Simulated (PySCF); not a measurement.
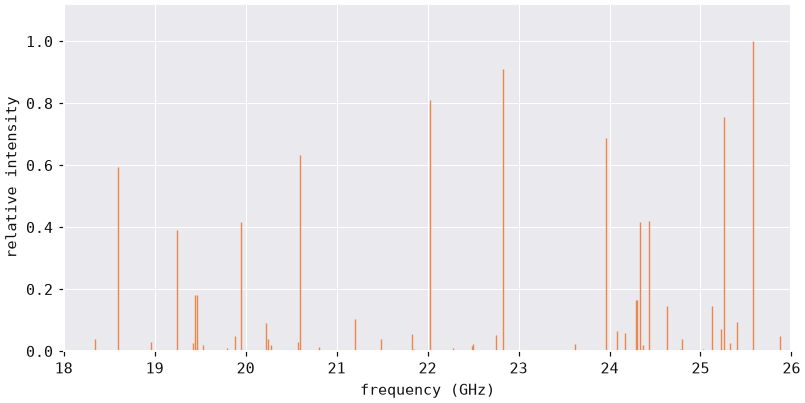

Simulated rotational absorption lines between 18 and 26 GHz at 5 K: rigid rotor with the equilibrium constants and dipole of one optimised conformer (PBE0-D3(BJ)/def2-SVP, PySCF 2.14.0), commonest isotopes; no centrifugal distortion, hyperfine structure, internal rotation or nuclear-spin weights; lines within 1 MHz of each other are summed.

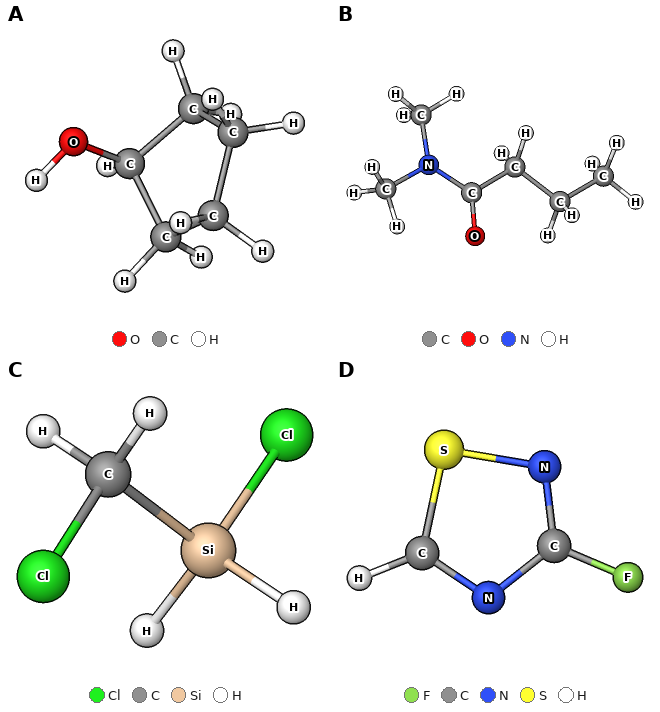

> Which molecule gives this spectrum? Choose among the lettered structures.

Structure D, C₂HFN₂S, SMILES Fc1ncsn1. Rotational constants A, B, C = 7.783, 2.778, 2.048 GHz, |μa|, |μb|, |μc| = 2.80, 1.23, 0.00 D.

Caveats: coarse grid, loose stop and no frequency check, small forces are noise and the end may be a saddle.

Time and hardware: 4 timed runs behind this (PBE0-D3(BJ)/def2-SVP geometry optimisation) took 17 s to 3.6 min of wall time each, on one thread of Intel Xeon 6975P-C or Intel Xeon Platinum 8488C (where recorded). Some shared hosts.
